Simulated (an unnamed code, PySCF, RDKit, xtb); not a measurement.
# CH7GeMgS+: from the formula to a structure, part 2 of 3

Only the formula CH7GeMgS+ is given (charge +1). Aim: find the structure of lowest free energy at 298.15 K, then its properties.

xtb, the unnamed code and PySCF; isolated molecules.

### 6 Third filter: density-functional geometries

5 candidates are relaxed at PBE0-D3(BJ)/pcseg-1 (chosen among the lowest in one piece). The first, c092a:

Input file input.yaml:

```yaml
crystal:
  periodic: [false, false, false]
  atoms:
    - {symbol: C, position_ang: [-0.564201, 0.946490, 0.624732]}
    - {symbol: Ge, position_ang: [-1.435744, -0.722249, -0.000890]}
    - {symbol: Mg, position_ang: [0.264777, -0.985264, 3.053375]}
    - {symbol: S, position_ang: [-1.603791, -2.029898, 1.861228]}
    - {symbol: H, position_ang: [-1.050027, 1.329028, 1.533544]}
    - {symbol: H, position_ang: [0.503914, 0.767320, 0.818526]}
    - {symbol: H, position_ang: [-0.639495, 1.720234, -0.137997]}
    - {symbol: H, position_ang: [-0.581789, -1.550224, -0.927518]}
    - {symbol: H, position_ang: [-2.858408, -0.588611, -0.481049]}
    - {symbol: H, position_ang: [-2.618021, -1.339775, 2.396486]}
    - {symbol: H, position_ang: [1.637692, -0.509615, 3.609594]}
basis:
  gaussian:
    orbitals: pcseg-1.json
total_charge: 1
hamiltonian:
  xc: pbe0
  dispersion: d3bj
scf:
  lower_state_search: "off"
relax:
  f_tol: 0.003
```

The basis set pcseg-1 is read from a file made from the Basis Set Exchange's data (not shown).

The run is started by

```
$ dft run input.yaml --threads 2 --pin off --max-ram 4350MiB --events-out events.jsonl --progress --plain --runs-dir runs
```

Output, cut to the lines that bear on the results:

```text
Warning: RAYON_NUM_THREADS=2 ignored (pool sized by the plan → 2); use --threads N
[...]
Functional definition: PBE0
  name "PBE0"
[...]
1098 factors; integrals over basis functions are off by at most 3.6e-4 eV
[...]
mean field -73920.32321784 eV, -2716.5217732608 hartree, gradient 3.3e-6 eV, S^2 0.000000; 0 other end points of the search recorded, 0 dependent functions left out
[...]
Atom 7 at    -0.329191    -1.523412    -0.725015 Å, force     0.000587    -0.000326    -0.000207 eV/Å
Atom 8 at    -2.792983    -0.815050    -0.585851 Å, force    -0.000206     0.000128    -0.000331 eV/Å
Atom 9 at    -2.369616    -0.928408     2.648242 Å, force     0.000140    -0.000325    -0.000365 eV/Å
Atom 10 at     1.957350    -1.416820     4.179817 Å, force     0.000436     0.000060     0.000112 eV/Å
Dipole moment:     0.170714    -0.025961     0.664156 e Å
Checks for a lower state left out: stability, starts, cluster_reference, orbital_swaps, neighbouring_geometries, increment
```

Run time: 78 s. Hardware: 2 threads of Intel Xeon at 2.70GHz, shared host.

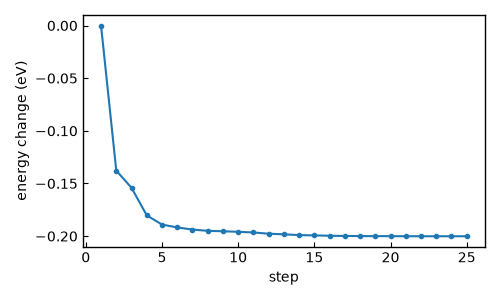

Energy along the run, all evaluated steps.

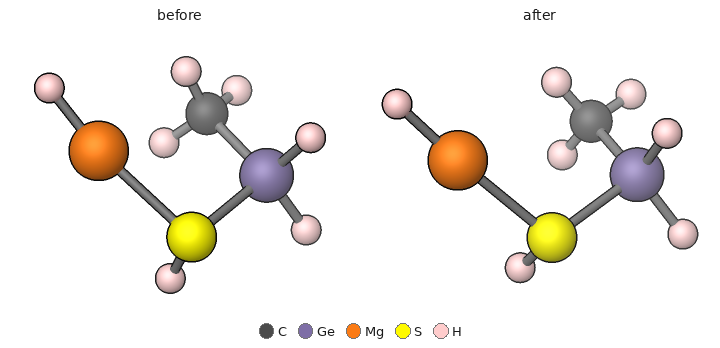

Before and after, at one scale.

After the run. Bond lengths: C1–Ge2 1.935 Å, Ge2–S4 2.359 Å, Mg3–S4 2.496 Å, C1–H5 1.095 Å, C1–H6 1.095 Å, C1–H7 1.098 Å, Ge2–H8 1.528 Å, Ge2–H9 1.525 Å, S4–H10 1.355 Å, Mg3–H11 1.670 Å. Some angles: C1–Ge2–S4 108.0°, Ge2–S4–Mg3 111.6°, C1–Ge2–H8 116.0°, C1–Ge2–H9 116.3°, S4–Ge2–H8 98.8°, S4–Ge2–H9 100.0°, Ge2–C1–H5 111.1°, Ge2–C1–H6 111.6°, Ge2–C1–H7 108.1°, Ge2–S4–H10 98.5°.

### 7 After refinement

| label | spin | r2SCAN-D4/def2-SVP (kcal/mol) | PBE0-D3(BJ)/pcseg-1, relaxed (kcal/mol) | time | note |
| --- | --- | --- | --- | --- | --- |
| c092b | singlet | 0.3 | 0.0 | 63 s |  |
| c092a | singlet | 0.0 | 1.0 | 78 s |  |
| c724a | singlet | 8.8 | 4.2 | 53 s |  |
| c041a | singlet | 11.4 | 9.5 | 77 s |  |
| c064a | singlet | 16.7 | 17.7 | 1.8 min | rearranged to [CH4][MgH][SH][GeH] ‡ |

‡ marks the bonded skeleton alone, with all bonds drawn single: no Lewis structure was assigned that passes a check against the bond lengths.

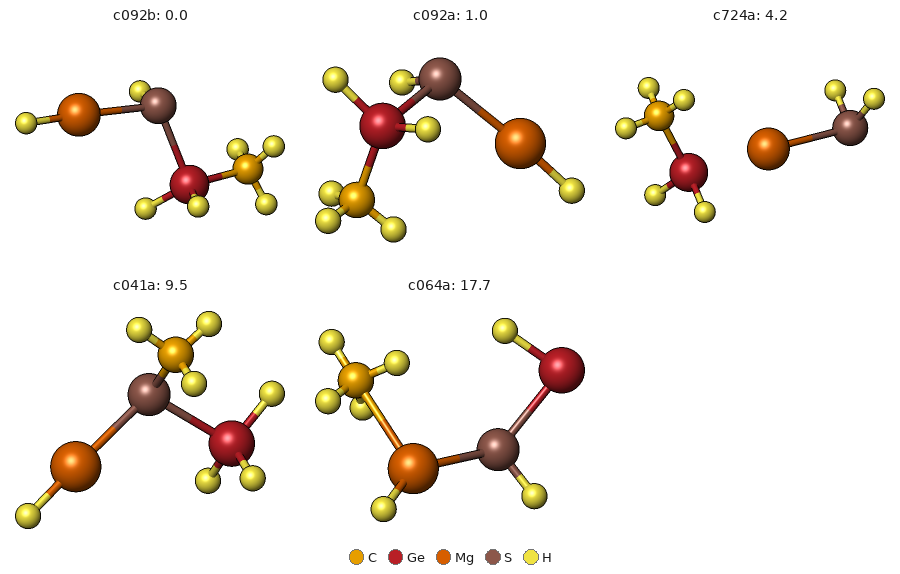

The relaxed structures, with energies at PBE0-D3(BJ)/pcseg-1 in kcal/mol.

### 8 Harmonic analysis of the finalists

The lowest few in one piece go on as finalists (c041a, c064a drop out). Harmonic vibrations at PBE0-D3(BJ)/pcseg-1 test each finalist and give the zero-point energy and the thermal terms. The first, c092b:

Input file input.yaml:

```yaml
crystal:
  periodic: [false, false, false]
  atoms:
    - {symbol: C, position_ang: [0.712920, 0.453254, 2.192020]}
    - {symbol: Ge, position_ang: [-0.017553, -0.643015, 0.782358]}
    - {symbol: Mg, position_ang: [0.432352, -1.254290, -3.144082]}
    - {symbol: S, position_ang: [1.115080, 0.096610, -1.152314]}
    - {symbol: H, position_ang: [1.777544, 0.243483, 2.334382]}
    - {symbol: H, position_ang: [0.182180, 0.219493, 3.123160]}
    - {symbol: H, position_ang: [0.569648, 1.512696, 1.958593]}
    - {symbol: H, position_ang: [0.297941, -2.139370, 0.828039]}
    - {symbol: H, position_ang: [-1.452465, -0.344463, 0.346463]}
    - {symbol: H, position_ang: [2.327811, -0.449646, -0.891896]}
    - {symbol: H, position_ang: [-0.066101, -2.186252, -4.437280]}
basis:
  gaussian:
    orbitals: pcseg-1.json
total_charge: 1
hamiltonian:
  xc: pbe0
  dispersion: d3bj
scf:
  lower_state_search: "off"
phonons: {}
```

The basis set pcseg-1 is read from a file made from the Basis Set Exchange's data (not shown).

The run is started by

```
$ dft run input.yaml --threads 2 --pin off --max-ram 4350MiB --events-out events.jsonl --progress --plain --runs-dir runs
```

Output, cut to the lines that bear on the results:

```text
Warning: RAYON_NUM_THREADS=2 ignored (pool sized by the plan → 2); use --threads N
[... 2 set-up lines as earlier in the session ...]
[...]
1097 factors; integrals over basis functions are off by at most 3.4e-4 eV
[...]
mean field -73920.59483547 eV, -2716.5317550247 hartree, gradient 2.3e-6 eV, S^2 0.000000; 0 other end points of the search recorded, 0 dependent functions left out
[...]
Atom 10 at    -0.066101    -2.186252    -4.437280 Å, force     0.000287     0.000600     0.000558 eV/Å
Dipole moment:     0.279502    -0.165387    -0.579462 e Å
Vibrations: 29.16 59.24 134.95 146.32 231.43 241.09 299.29 327.23 411.34 465.84 598.89 624.31 690.43 764.64 848.19 867.53 887.60 1284.84 1441.17 1442.97 1685.09 2196.47 2212.96 2710.77 3080.99 3189.45 3209.56 cm⁻¹, zero-point energy 1.864830 eV
Checks for a lower state left out: stability, starts, cluster_reference, orbital_swaps, neighbouring_geometries, increment
```

Wall time 2.9 min (2 threads of Intel Xeon at 2.70GHz, shared host).

### 9 Zero-point energy and free-energy terms

At 298.15 K and 1 atm, ideal gas, rigid rotor and harmonic oscillator:

| label | SMILES | spin | point group | lowest mode (cm⁻¹) | zero-point (kcal/mol) | G − E (kcal/mol) |
| --- | --- | --- | --- | --- | --- | --- |
| c092b | [CH3][GeH2][SH+][MgH] | singlet | C1 | 29 | 43.0 | 20.5 |
| c092a | [CH3][GeH2][SH+][MgH] | singlet | C1 | 24 | 43.0 | 20.3 |
| c724a | [CH3][GeH2][Mg][SH2+] | singlet | C1 | 9i | 44.4 | 22.3 |

Chiral structures get −RT ln 2 for their mirror image.

c724a keeps an imaginary mode, a small one that points to a nearly free motion; the harmonic terms are rough for it.

### 10 Last filter: a higher level

Each finalist gets a single point at CCSD(T)/def2-SVP + MP2/def2-TZVPP - MP2/def2-SVP.

c092b, CCSD(T)/def2-SVP:

input.yaml, as its differences from that of step 8:

```diff
@@ -1 +1,3 @@
+basis:
+  gaussian: {orbitals: def2-SVP}
 crystal:
@@ -14,11 +16,3 @@
     - {symbol: H, position_ang: [-0.066101, -2.186252, -4.437280]}
-basis:
-  gaussian:
-    orbitals: pcseg-1.json
 total_charge: 1
-hamiltonian:
-  xc: pbe0
-  dispersion: d3bj
-scf:
-  lower_state_search: "off"
-phonons: {}
+correlation: {method: ccsd_t, frozen_orbitals: {H: 0, Ge: 9, S: 5, C: 1, Mg: 1}}
```

The run is started by

```
$ dft run input.yaml --threads 2 --pin off --max-ram 4350MiB --events-out events.jsonl --progress --plain --runs-dir runs
```

Output, cut to the lines that bear on the results:

```text
Warning: RAYON_NUM_THREADS=2 ignored (pool sized by the plan → 2); use --threads N
Functional definition: HF
  name "HF"
[...]
1130 factors; integrals over basis functions are off by at most 1.4e-3 eV
[...]
mean field -73845.61091240 eV, -2713.7761466777 hartree, gradient 7.2e-6 eV, S^2 0.000000; 0 other end points of the search recorded, 0 dependent functions left out
16 core orbitals not correlated: weight in the atoms' cores, before any rotation towards them, 1.000 or more for the frozen orbitals, at most 0.000 for the correlated occupied ones
reference -73845.61091240 eV, -2713.7761466777 hartree; 20, 20 occupied and 81, 81 virtual orbitals, 1130 factors
second order -14.89818982 eV of doubles, -0.00000000 eV of singles
cycle   1  -15.59158160 eV  change   -6.9e-1 eV  update   9.2e-2
[...]
cycle   8  -16.18143051 eV  change   -3.0e-5 eV  update   4.7e-5
perturbative correction -0.44668171 eV, -0.0164152503 hartree
Total energy: -73862.23902462 eV, -2714.3872185312 hartree
```

Run time: 17 s. Hardware: 2 threads of Intel Xeon at 2.70GHz, shared host.

### 11 c092b at MP2/def2-TZVPP

Input file input.yaml:

```yaml
crystal:
  periodic: [false, false, false]
  atoms:
    - symbol: C
      position_ang: [0.712920, 0.453254, 2.192020]
    - symbol: Ge
      position_ang: [-0.017553, -0.643015, 0.782358]
    - symbol: Mg
      position_ang: [0.432352, -1.254290, -3.144082]
    - symbol: S
      position_ang: [1.115080, 0.096610, -1.152314]
    - symbol: H
      position_ang: [1.777544, 0.243483, 2.334382]
    - symbol: H
      position_ang: [0.182180, 0.219493, 3.123160]
    - symbol: H
      position_ang: [0.569648, 1.512696, 1.958593]
    - symbol: H
      position_ang: [0.297941, -2.139370, 0.828039]
    - symbol: H
      position_ang: [-1.452465, -0.344463, 0.346463]
    - symbol: H
      position_ang: [2.327811, -0.449646, -0.891896]
    - symbol: H
      position_ang: [-0.066101, -2.186252, -4.437280]
basis:
  gaussian: {orbitals: def2-TZVPP}
total_charge: 1
correlation: {method: mp2, frozen_orbitals: {H: 0, Ge: 9, S: 5, C: 1, Mg: 1}}
```

The run is started by

```
$ dft run input.yaml --threads 2 --pin off --max-ram 4350MiB --events-out events.jsonl --progress --plain --runs-dir runs
```

Output, cut to the lines that bear on the results:

```text
Warning: RAYON_NUM_THREADS=2 ignored (pool sized by the plan → 2); use --threads N
[... 2 set-up lines as earlier in the session ...]
[...]
1542 factors; integrals over basis functions are off by at most 1.1e-3 eV
[...]
mean field -73859.72751115 eV, -2714.2949221133 hartree, gradient 2.4e-6 eV, S^2 0.000000; 0 other end points of the search recorded, 0 dependent functions left out
16 core orbitals not correlated: weight in the atoms' cores, before any rotation towards them, 1.000 or more for the frozen orbitals, at most 0.000 for the correlated occupied ones
reference -73859.72751115 eV, -2714.2949221133 hartree; 20, 20 occupied and 215, 215 virtual orbitals, 1542 factors
second order -22.11150864 eV of doubles, -0.00000000 eV of singles
Total energy: -73881.83901979 eV, -2715.1075050682 hartree
```

Wall time 9.3 s (2 threads of Intel Xeon at 2.70GHz, shared host); peak memory 0.64 GiB.

### 12 c092a at CCSD(T)/def2-SVP

Input file input.yaml:

```yaml
crystal:
  periodic: [false, false, false]
  atoms:
    - {symbol: C, position_ang: [-0.826247, 1.174814, 0.344257]}
    - {symbol: Ge, position_ang: [-1.376017, -0.638688, -0.049018]}
    - {symbol: Mg, position_ang: [0.522481, -1.621907, 3.350028]}
    - {symbol: S, position_ang: [-1.565854, -1.801746, 1.994091]}
    - {symbol: H, position_ang: [-1.547352, 1.670914, 1.001916]}
    - {symbol: H, position_ang: [0.172187, 1.205844, 0.792293]}
    - {symbol: H, position_ang: [-0.789850, 1.731895, -0.600729]}
    - {symbol: H, position_ang: [-0.329191, -1.523412, -0.725015]}
    - {symbol: H, position_ang: [-2.792983, -0.815050, -0.585851]}
    - {symbol: H, position_ang: [-2.369616, -0.928408, 2.648242]}
    - {symbol: H, position_ang: [1.957350, -1.416820, 4.179817]}
basis:
  gaussian:
    orbitals: def2-SVP
correlation:
  method: ccsd_t
  frozen_orbitals: {H: 0, Ge: 9, S: 5, C: 1, Mg: 1}
total_charge: 1
```

The run is started by

```
$ dft run input.yaml --threads 2 --pin off --max-ram 4350MiB --events-out events.jsonl --progress --plain --runs-dir runs
```

Output, cut to the lines that bear on the results:

```text
Warning: RAYON_NUM_THREADS=2 ignored (pool sized by the plan → 2); use --threads N
[... 2 set-up lines as earlier in the session ...]
[...]
1128 factors; integrals over basis functions are off by at most 1.3e-3 eV
[...]
mean field -73845.56598223 eV, -2713.7744955246 hartree, gradient 7.9e-6 eV, S^2 0.000000; 0 other end points of the search recorded, 0 dependent functions left out
16 core orbitals not correlated: weight in the atoms' cores, before any rotation towards them, 1.000 or more for the frozen orbitals, at most 0.000 for the correlated occupied ones
reference -73845.56598223 eV, -2713.7744955246 hartree; 20, 20 occupied and 81, 81 virtual orbitals, 1128 factors
second order -14.90018846 eV of doubles, -0.00000000 eV of singles
cycle   1  -15.59477855 eV  change   -6.9e-1 eV  update   9.2e-2
[...]
cycle   8  -16.18463031 eV  change   -2.5e-5 eV  update   3.9e-5
perturbative correction -0.44731913 eV, -0.0164386748 hartree
Total energy: -73862.19793168 eV, -2714.3857083932 hartree
```

It took 16 s on 2 threads of Intel Xeon at 2.70GHz, shared host; peak memory 0.63 GiB.

### 13 Free energies and the winner

Energies in kcal/mol from c092b; G adds the thermal terms to the CCSD(T)/def2-SVP + MP2/def2-TZVPP - MP2/def2-SVP energy. The columns left of the relaxed level are at the tight-binding geometries.

| label | SMILES | spin | GFN2-xTB | HF/STO-3G | r2SCAN-D4/def2-SVP | PBE0-D3(BJ)/pcseg-1 | HF/def2-SVP | MP2/def2-SVP | CCSD(T)/def2-SVP + MP2/def2-TZVPP - MP2/def2-SVP | G | share at equilibrium | T1 |
| --- | --- | --- | --- | --- | --- | --- | --- | --- | --- | --- | --- | --- |
| c092b | [CH3][GeH2][SH+][MgH] | singlet | 0.0 | 0.0 | 0.0 | 0.0 | 0.0 | 0.0 | 0.0 | 0.0 | 77.2 % | 0.009 |
| c092a | [CH3][GeH2][SH+][MgH] | singlet | -2.3 | -5.0 | -0.3 | 1.0 | 1.0 | 1.0 | 0.9 | 0.7 | 22.8 % | 0.009 |
| c724a | [CH3][GeH2][Mg][SH2+] | singlet | 11.2 | 17.0 | 8.4 | 4.2 | 9.1 | 6.7 | 7.3 | 9.1 | < 0.1 % | 0.009 |

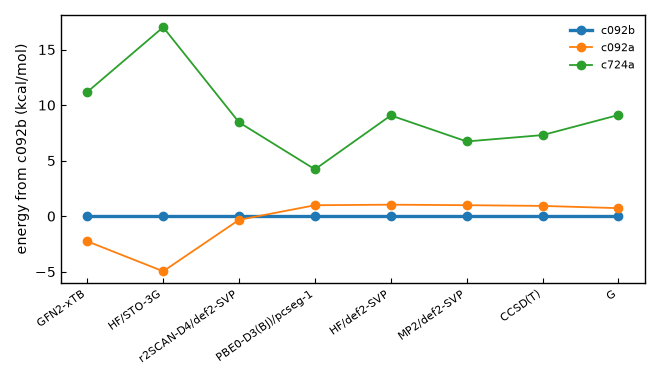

The finalists at each level, measured from c092b.

Lowest found: c092b, `[CH3][GeH2][SH+][MgH]`, a singlet of point group C1. Bond lengths: C1–Ge2 1.929 Å, Ge2–S4 2.361 Å, Mg3–S4 2.502 Å, C1–H5 1.094 Å, C1–H6 1.097 Å, C1–H7 1.094 Å, Ge2–H8 1.530 Å, Ge2–H9 1.529 Å, S4–H10 1.355 Å, Mg3–H11 1.670 Å. Some angles: C1–Ge2–S4 103.8°, Ge2–S4–Mg3 110.6°, C1–Ge2–H8 117.1°, C1–Ge2–H9 116.9°, S4–Ge2–H8 103.4°, S4–Ge2–H9 98.9°, Ge2–C1–H5 110.8°, Ge2–C1–H6 108.4°, Ge2–C1–H7 110.2°, Ge2–S4–H10 98.4°.

```xyz
11

C     0.7129    0.4533    2.1920
Ge   -0.0176   -0.6430    0.7824
Mg    0.4324   -1.2543   -3.1441
S     1.1151    0.0966   -1.1523
H     1.7775    0.2435    2.3344
H     0.1822    0.2195    3.1232
H     0.5696    1.5127    1.9586
H     0.2979   -2.1394    0.8280
H    -1.4525   -0.3445    0.3465
H     2.3278   -0.4496   -0.8919
H    -0.0661   -2.1863   -4.4373
```

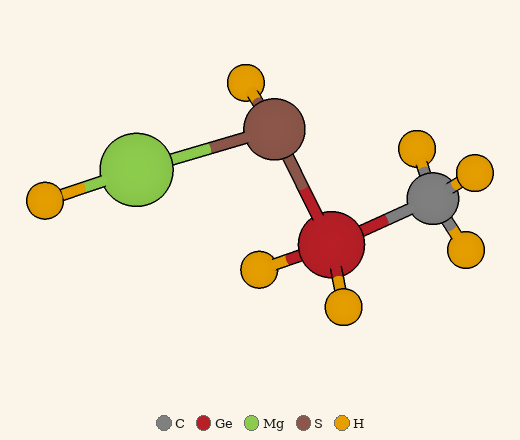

The lowest structure found, seen from a chosen angle (carbon grey, germanium red, magnesium green, sulfur brown, hydrogen amber).

(Part 2 of 3 ends here.)
